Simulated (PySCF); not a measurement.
C₅H₄O₃

```json
{"atom": "O", "x (Å)": "2.3045", "y (Å)": "-0.6745", "z (Å)": "0.4361"}
{"atom": "C", "x (Å)": "1.2172", "y (Å)": "-1.1631", "z (Å)": "0.4009"}
{"atom": "C", "x (Å)": "0.0147", "y (Å)": "-0.5702", "z (Å)": "-0.3125"}
{"atom": "C", "x (Å)": "0.2247", "y (Å)": "0.7768", "z (Å)": "-0.9219"}
{"atom": "C", "x (Å)": "-0.5699", "y (Å)": "1.6365", "z (Å)": "-0.2973"}
{"atom": "O", "x (Å)": "-1.3479", "y (Å)": "1.0510", "z (Å)": "0.6753"}
{"atom": "C", "x (Å)": "-1.0740", "y (Å)": "-0.2660", "z (Å)": "0.7309"}
{"atom": "O", "x (Å)": "-1.5948", "y (Å)": "-1.0330", "z (Å)": "1.4813"}
{"atom": "H", "x (Å)": "0.9669", "y (Å)": "-2.1093", "z (Å)": "0.9122"}
{"atom": "H", "x (Å)": "-0.3556", "y (Å)": "-1.3271", "z (Å)": "-1.0106"}
{"atom": "H", "x (Å)": "0.9305", "y (Å)": "0.9857", "z (Å)": "-1.6986"}
{"atom": "H", "x (Å)": "-0.7152", "y (Å)": "2.6923", "z (Å)": "-0.4218"}
```

Geometry: GFN2-xTB.

Computed with PBE0/def2-SVPD, SCF density, gas phase in PySCF.

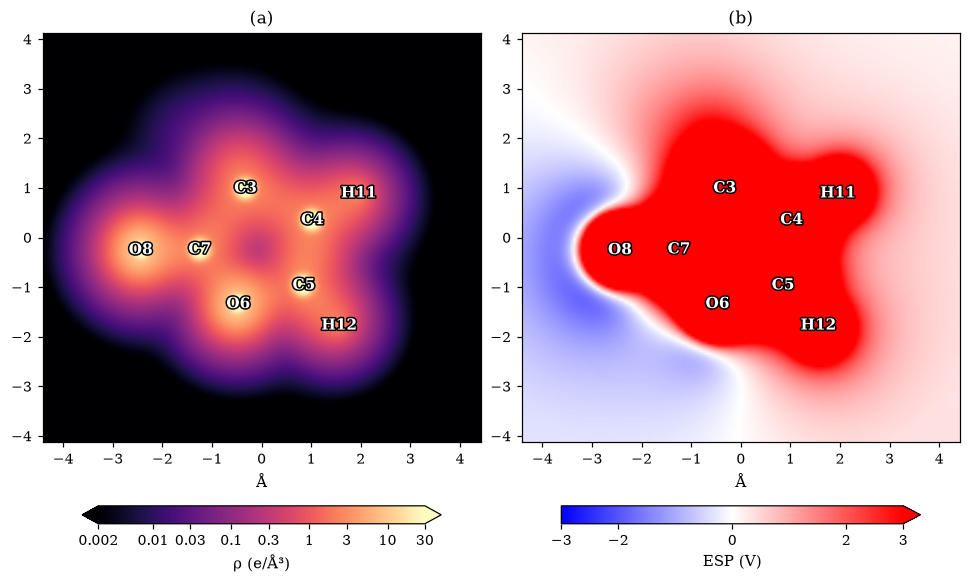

Figure 1. (a) total electron density; (b) molecular electrostatic potential on the plane of atoms C5, C4 and H11.

Describe what can be read from this map.

Answer.
- The plane passes through C, O and H nuclei.
- C–O (1.19 Å): the density is about 3.4 e/Å³ at the midpoint.
- C–C (1.33 Å): the density is about 2.3 e/Å³ at the midpoint.
- C–H (1.07 Å): ρ is about 2 e/Å³ halfway.
- C–O (1.35 Å): the density is about 2.4 e/Å³ at the midpoint, with its minimum of 2 e/Å³ about 0.5 Å from C.
- C–C (1.49 Å): ρ at the midpoint is about 1.7 e/Å³.
- In this plane, outside the dense part of the molecule, the potential is most negative (−1.8 V) near O8.

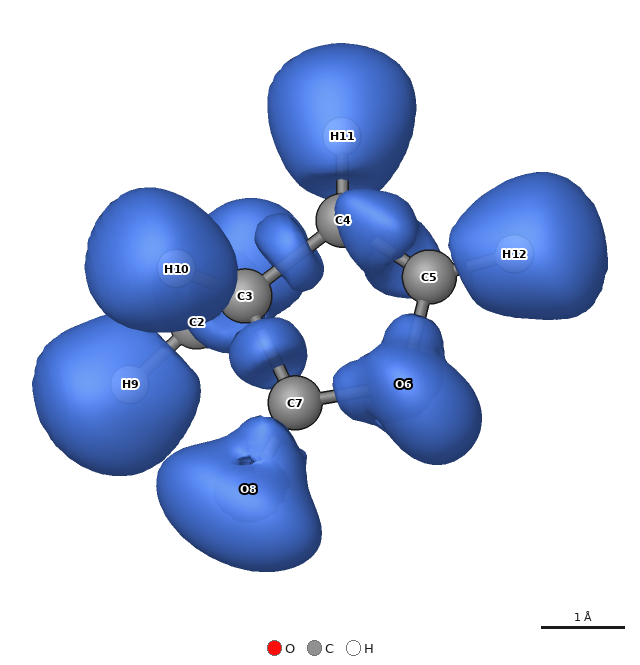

Figure 2. Isosurface of the ELF at 0.75 (blue), seen at a tilt. Core shells and regions of very low density are left out.

What do the ELF domains correspond to?

Answer. The ELF exceeds this value in four regions between bonded C–C atoms (shared pairs), four regions around hydrogen nuclei and three regions on O in which the atom's valence shell and bonds are merged. Along the contacts the grid gives the following. C–O (1.19 Å): the ELF peaks at about 0.85 between the atoms: a short, multiple covalent bond. C–C (1.33 Å): the ELF peaks at about 0.90 between the atoms (a short, multiple covalent bond).

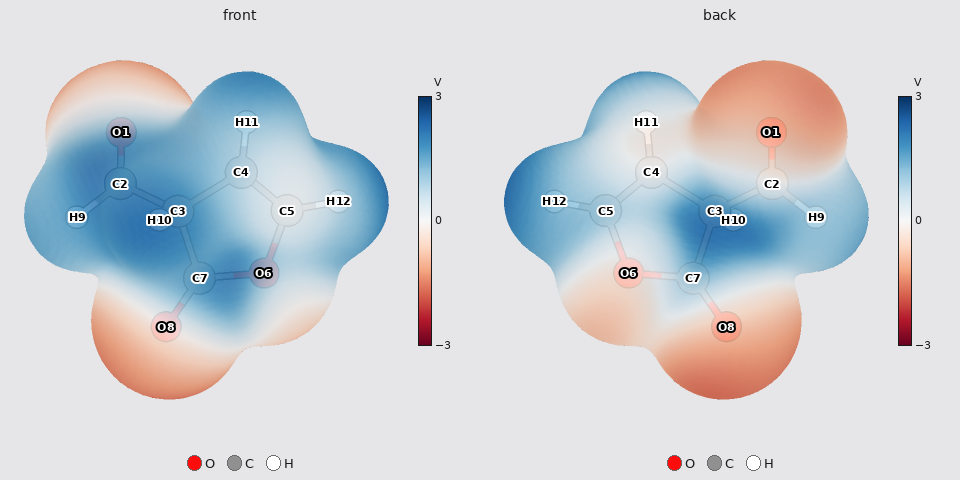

Figure 3. The molecular electrostatic potential painted on the density surface at 0.004 e/bohr³, seen from the front and from behind; red is negative and blue positive.

Which sites attract a positive test charge, and which a negative one?

Answer. A positive charge is drawn to the negative regions and a negative charge to the positive ones. The most negative region (about −1.6 V, or −37 kcal/mol for a unit charge) lies over O8, the most positive (about +2.2 V, or +51 kcal/mol for a unit charge) over C2, C7, H10 and H12. O8 is a likely acceptor of a hydrogen bond.

Run time: the TDDFT PBE0/def2-SVPD run behind this (12 atoms in its input) needed 67 s (wall time) on one thread of AMD EPYC, with a peak memory of 0.83 GiB. The host was shared with other jobs, which can slow a run.
